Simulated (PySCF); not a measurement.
# C6H7NSi: geometry relaxation

The run: geometry relaxation of C6H7NSi. Method and program: B3LYP-D3(BJ)/def2-SVP geometry optimisation from the GFN2-xTB point and Hessian, gas phase (PySCF 2.14.0).

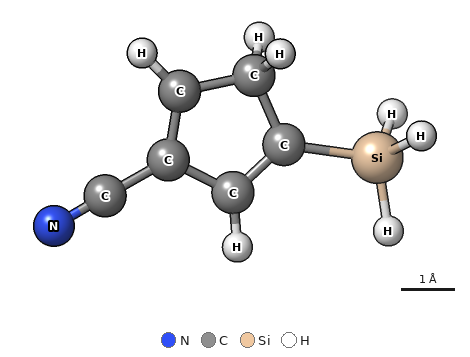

The structure as given in the input (ball-and-stick view, seen at a tilt). Bond lengths as drawn: C–C 1.35 to 1.50 Å, C–H 1.07 to 1.09 Å, C–N 1.15 Å, C–Si 1.87 Å and H–Si 1.46 to 1.47 Å.

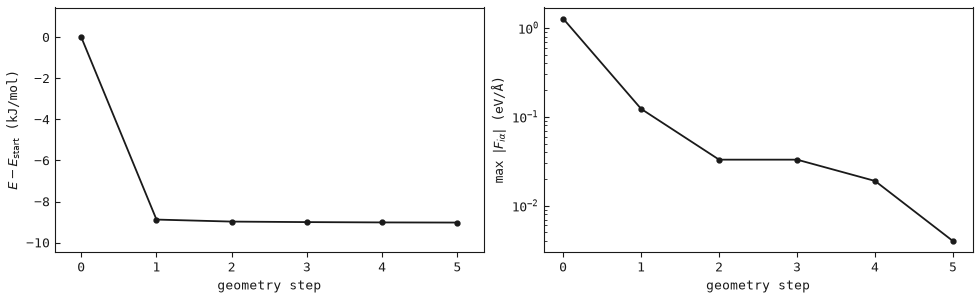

Progress of the relaxation, step by step (steps are counted from 0).

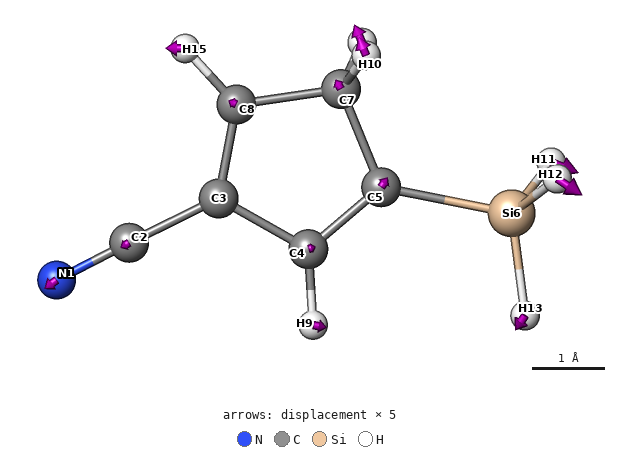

The starting structure with the displacements as pink arrows, magnified 5 times (ball-and-stick view, seen on its broad side). The two geometries are laid on each other by the best rigid fit. Over 5 geometry steps the energy falls by 9.02 kJ/mol. The largest force component goes from 1.3 to 0.004 eV/Å. The largest move after the best rigid fit is that of H12, 0.087 Å. Largest moves by element: H 0.087 Å, N 0.044 Å, C 0.034 Å, Si 0.011 Å. Distances before and after: Si6–H13 1.461 → 1.489 Å, Si6–H11 1.466 → 1.493 Å, C2–C3 1.405 → 1.429 Å, C3–C4 1.454 → 1.474 Å. Among the angles that change: Si6–C5–C7 123.7° → 126.1°, C5–Si6–H11 108.5° → 110.6°, C4–C5–Si6 128.1° → 126.1°. (Atoms are counted from 1 in the order of the input.)

These pictures come from the run below.

**Input**
```
{"job": {"xc": "B3LYP", "basis": "def2-SVP", "kind": "refine"}, "charge": 0, "multiplicity": 1}
N      1.871949    -2.379748    -2.177586
C      1.591091    -1.573733    -1.411059
C      1.230104    -0.580254    -0.484875
C      0.127954     0.348266    -0.677706
C      0.034229     1.173779     0.381529
Si    -1.199848     2.555374     0.665067
C      1.114940     0.809976     1.357875
C      1.820380    -0.323654     0.704252
H     -0.498730     0.346328    -1.551261
H      1.787701     1.650351     1.544321
H     -1.950274     2.265301     1.890885
H     -0.463981     3.811865     0.836664
H     -2.096700     2.634177    -0.485153
H      0.700165     0.522491     2.326842
H      2.661790    -0.836935     1.132378
```

The first line tells a small driver script what to run in PySCF; the rest is the geometry in Å.

Run as:
```bash
OMP_NUM_THREADS=1 python <driver script> task.json out
```

**Log**
```
step      E/eV     max force
  0    -15695.14193   1.8211
  1    -15695.23394   0.1413
  2    -15695.23496   0.0348
  3    -15695.23522   0.0485
  4    -15695.23538   0.0212
  5    -15695.23545   0.0044
```

**Trajectory as extended XYZ (Å, eV, eV/Å), 6 frames, from step=0 to step=5**
```
15
Properties=species:S:1:pos:R:3:forces:R:3 step=0 energy=-15695.14193
N     1.8719   -2.3797   -2.1776    0.4360  -1.2750  -1.2250
C     1.5911   -1.5737   -1.4111   -0.1110   0.5290   0.6000
C     1.2301   -0.5803   -0.4849    0.0510   0.1080   0.2330
C     0.1280    0.3483   -0.6777   -0.1980   0.1080  -0.1250
C     0.0342    1.1738    0.3815   -0.4670   0.7030   0.3570
Si   -1.1998    2.5554    0.6651    0.5120  -0.5850  -0.1330
C     1.1149    0.8100    1.3579   -0.0840  -0.1580  -0.3440
C     1.8204   -0.3237    0.7043    0.1060   0.0680   0.2440
H    -0.4987    0.3463   -1.5513   -0.3550   0.0120  -0.4730
H     1.7877    1.6504    1.5443    0.3050   0.3460   0.1570
H    -1.9503    2.2653    1.8909   -0.3150   0.0020   0.4160
H    -0.4640    3.8119    0.8367    0.1600   0.4900   0.0820
H    -2.0967    2.6342   -0.4852   -0.3720   0.0790  -0.4050
H     0.7002    0.5225    2.3268   -0.1180  -0.0960   0.4640
H     2.6618   -0.8369    1.1324    0.4510  -0.3300   0.1530
15
Properties=species:S:1:pos:R:3:forces:R:3 step=1 energy=-15695.23394
N     1.8929   -2.4045   -2.2087    0.0270  -0.0750  -0.0690
C     1.6053   -1.5923   -1.4317   -0.0330   0.0500   0.0280
C     1.2342   -0.5859   -0.4897    0.0350  -0.0170   0.0180
C     0.1231    0.3640   -0.6686   -0.0640   0.0100  -0.0700
C     0.0386    1.1866    0.4088   -0.0160   0.0140   0.0010
Si   -1.2052    2.5577    0.6575   -0.0700   0.1090   0.0560
C     1.1344    0.7928    1.3740    0.0270   0.0640   0.1230
C     1.8368   -0.3452    0.7056    0.0410  -0.0360   0.0070
H    -0.5186    0.3755   -1.5514    0.0060   0.0050   0.0160
H     1.8271    1.6328    1.5818   -0.0250  -0.0310  -0.0070
H    -2.0043    2.3413    1.9038    0.0390  -0.0380  -0.0360
H    -0.5261    3.8830    0.8040    0.0170  -0.0590  -0.0210
H    -2.1281    2.6082   -0.5116    0.0290  -0.0300  -0.0070
H     0.7310    0.4969    2.3630    0.0130   0.0120  -0.0340
H     2.6899   -0.8871    1.1156   -0.0270   0.0220  -0.0050
15
Properties=species:S:1:pos:R:3:forces:R:3 step=2 energy=-15695.23496
N     1.8676   -2.4178   -2.2034   -0.0070   0.0170   0.0160
C     1.5899   -1.6004   -1.4264    0.0070  -0.0110  -0.0080
C     1.2302   -0.5877   -0.4849   -0.0100  -0.0010  -0.0060
C     0.1135    0.3594   -0.6611    0.0040   0.0060   0.0050
C     0.0390    1.1907    0.4110    0.0060  -0.0100  -0.0100
Si   -1.2101    2.5577    0.6596   -0.0040  -0.0310  -0.0130
C     1.1460    0.8082    1.3704   -0.0090  -0.0040   0.0090
C     1.8440   -0.3355    0.7026    0.0050  -0.0060   0.0010
H    -0.5373    0.3637   -1.5369    0.0070   0.0010   0.0060
H     1.8387    1.6501    1.5625   -0.0040   0.0000   0.0000
H    -2.0578    2.2806    1.8594    0.0110   0.0230  -0.0210
H    -0.5155    3.8613    0.8791   -0.0160   0.0030   0.0030
H    -2.0724    2.6437   -0.5542    0.0100   0.0050   0.0330
H     0.7529    0.5199    2.3649    0.0070   0.0020  -0.0110
H     2.7022   -0.8703    1.1095   -0.0070   0.0040  -0.0040
15
Properties=species:S:1:pos:R:3:forces:R:3 step=3 energy=-15695.23522
N     1.8852   -2.3986   -2.2172   -0.0080   0.0200   0.0190
C     1.6018   -1.5878   -1.4354    0.0090  -0.0150  -0.0080
C     1.2348   -0.5832   -0.4881   -0.0090   0.0050  -0.0090
C     0.1234    0.3697   -0.6684    0.0130  -0.0030   0.0200
C     0.0385    1.1898    0.4114    0.0020  -0.0050  -0.0020
Si   -1.2071    2.5603    0.6574    0.0330  -0.0220  -0.0280
C     1.1323    0.7943    1.3807    0.0000  -0.0070  -0.0330
C     1.8349   -0.3450    0.7094   -0.0050   0.0080  -0.0010
H    -0.5167    0.3851   -1.5515   -0.0020  -0.0020  -0.0020
H     1.8246    1.6324    1.5895    0.0040   0.0010   0.0020
H    -1.9879    2.3330    1.9081   -0.0200   0.0100   0.0200
H    -0.5174    3.8791    0.7812   -0.0120   0.0050   0.0050
H    -2.1285    2.5840   -0.5129   -0.0020   0.0110   0.0050
H     0.7269    0.4970    2.3665   -0.0070  -0.0020   0.0120
H     2.6857   -0.8866    1.1215    0.0040  -0.0050   0.0000
15
Properties=species:S:1:pos:R:3:forces:R:3 step=4 energy=-15695.23538
N     1.8829   -2.4050   -2.2117    0.0040  -0.0110  -0.0100
C     1.5998   -1.5922   -1.4324   -0.0050   0.0070   0.0050
C     1.2335   -0.5853   -0.4878    0.0050  -0.0010   0.0030
C     0.1205    0.3649   -0.6662   -0.0030  -0.0010  -0.0040
C     0.0388    1.1884    0.4110   -0.0040   0.0060   0.0050
Si   -1.2069    2.5583    0.6576   -0.0020   0.0110   0.0120
C     1.1368    0.7973    1.3766    0.0020   0.0010   0.0020
C     1.8384   -0.3426    0.7063   -0.0010   0.0010   0.0010
H    -0.5232    0.3764   -1.5467   -0.0030   0.0010  -0.0030
H     1.8289    1.6368    1.5809    0.0020   0.0010   0.0000
H    -2.0120    2.3248    1.8930   -0.0020  -0.0120   0.0080
H    -0.5212    3.8751    0.8134    0.0140   0.0050  -0.0030
H    -2.1123    2.6067   -0.5229   -0.0080  -0.0050  -0.0190
H     0.7352    0.5023    2.3650   -0.0010  -0.0010   0.0020
H     2.6917   -0.8822    1.1160    0.0020  -0.0020   0.0010
15
Properties=species:S:1:pos:R:3:forces:R:3 step=5 energy=-15695.23545
N     1.8813   -2.4044   -2.2125    0.0000  -0.0020  -0.0010
C     1.5988   -1.5919   -1.4325   -0.0010   0.0010   0.0000
C     1.2332   -0.5850   -0.4874    0.0000   0.0000   0.0010
C     0.1198    0.3651   -0.6652   -0.0020   0.0000  -0.0020
C     0.0387    1.1889    0.4119    0.0000   0.0000   0.0000
Si   -1.2074    2.5588    0.6577    0.0000  -0.0020   0.0000
C     1.1374    0.7978    1.3770    0.0000   0.0010   0.0040
C     1.8386   -0.3422    0.7064    0.0010  -0.0010   0.0000
H    -0.5245    0.3765   -1.5454    0.0000   0.0000   0.0000
H     1.8296    1.6372    1.5810    0.0000   0.0000   0.0000
H    -2.0139    2.3214    1.8918    0.0000  -0.0010   0.0010
H    -0.5193    3.8747    0.8139    0.0030   0.0030   0.0010
H    -2.1099    2.6056   -0.5262   -0.0010   0.0000  -0.0020
H     0.7361    0.5029    2.3658    0.0010   0.0000  -0.0010
H     2.6922   -0.8818    1.1159   -0.0010   0.0010   0.0000
```

**Key numbers**

| quantity | value |
| --- | --- |
| outcome | converged |
| total energy | −576.789269 hartree |
| hardware | 1 CPU thread, shared host |
| wall time | 93 s |
| peak memory | 0.62 GiB |

Hardware: one thread of Arm Neoverse V1. The machine was shared with other jobs.
